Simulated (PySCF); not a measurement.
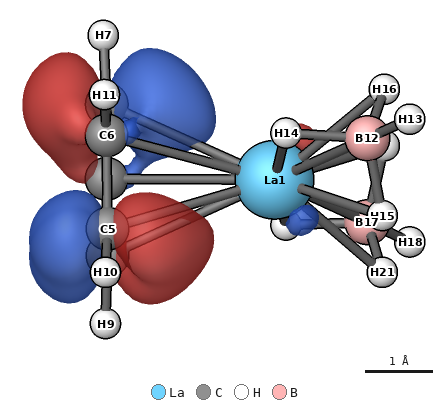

Figure. C5H13B2La (La(Cp)(BH4)2). The HOMO−1 at ±0.15 Å⁻³ᐟ² (red and blue are the two phases), seen from one side.

Core potentials replace the inner electrons of La.

Method: RKS PBE0, La def2-SVP with ECP46, C def2-SVP, H def2-SVP, B def2-SVP; non-relativistic Hamiltonian with scalar-relativistic core potentials where named; density fitting in PySCF.

The calculation's input:

```
mol = gto.M(atom='''
La     0.00000     0.00982    -0.66466
C      0.00000     1.20268     1.87386
C     -1.14813     0.37033     1.87834
C     -0.71028    -0.97387     1.86505
C      0.71028    -0.97387     1.86505
C      1.14813     0.37033     1.87834
H      0.00000     2.29349     1.92604
H     -2.18560     0.70515     1.90977
H     -1.35399    -1.85490     1.89748
H      1.35399    -1.85490     1.89748
H      2.18560     0.70515     1.90977
B      2.21868     0.00032    -2.06975
H      3.24329    -0.00581    -2.71076
H      2.43075     0.02066    -0.83752
H      1.49937    -1.00633    -2.29421
H      1.49007     0.99148    -2.32776
B     -2.21868     0.00032    -2.06975
H     -3.24329    -0.00581    -2.71076
H     -2.43075     0.02066    -0.83752
H     -1.49007     0.99148    -2.32776
H     -1.49937    -1.00633    -2.29421''',
    basis={'La': 'def2-SVP', 'C': 'def2-SVP', 'H': 'def2-SVP', 'B': 'def2-SVP'},
    ecp={'La': 'def2-SVP'},
    charge=0, spin=0)
mf = dft.RKS(mol, xc='PBE0')
mf.grids.atom_grid = (75, 302)  # f atoms: at least (60, 302), unpruned
mf = mf.density_fit()  # La def2-universal-JKFIT, C def2-universal-JKFIT, H def2-universal-JKFIT, B def2-universal-JKFIT
mf.conv_tol = 1e-09; mf.max_cycle = 55
mf.kernel(dm0)
```

Launched as:

```sh
OMP_NUM_THREADS=4 python run.py
```

### What is the character of this orbital?

By Hirshfeld shares it lies mainly on C2 (about 25 %), C4 (about 20 %), C5 (about 20 %), La1 (about 10 %), C3 (about 5 %) and C6 (about 5 %). Its energy is −7.49 eV.

The PySCF run behind this (21 atoms in its input) needed 36 s of wall time on 4 threads of Arm Neoverse V1. The host was shared with other jobs.
